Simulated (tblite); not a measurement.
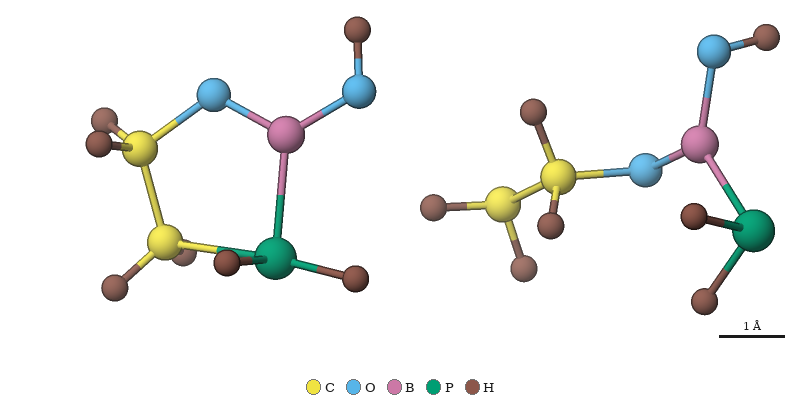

Two geometries of C2H7BO2P (multiplicity 2), drawn at one scale. One is the start of a relaxation, the other its converged end. A ball-and-stick model, seen at a tilt.

The calculation used GFN2-xTB geometry optimisation, gas phase (tblite 0.8.0). 

### Which one is relaxed?

The left one is the relaxed one. The largest move after the best rigid fit is that of an H atom, 1.97 Å. By element the largest moves are H 1.97 Å, P 1.63 Å, C 1.43 Å, O 1.40 Å, B 0.26 Å. Near-neighbour distances that change, for instance: C–P 4.907 → 2.041 Å, C–P 3.620 → 2.817 Å, B–O 1.472 → 1.340 Å, B–O 1.459 → 1.352 Å. New bonds form, among them: C–P (4.91 → 2.04 Å). Bond angles that change, for instance: B–O–H 103.5° → 116.0°, B–P–H 93.8° → 100.8°, C–O–B 110.1° → 116.5°. Groups turn about C–O by about 155°, B–O by about 90°, B–O by about 90°. After 194 geometry steps the energy has fallen by 238.5 kJ/mol.

Run time: the GFN2-xTB geometry optimisation behind this (13 atoms in its input) took 1 s of wall time on one thread of Arm Neoverse V1, with a peak memory of 0.16 GiB. The host was shared with other jobs.
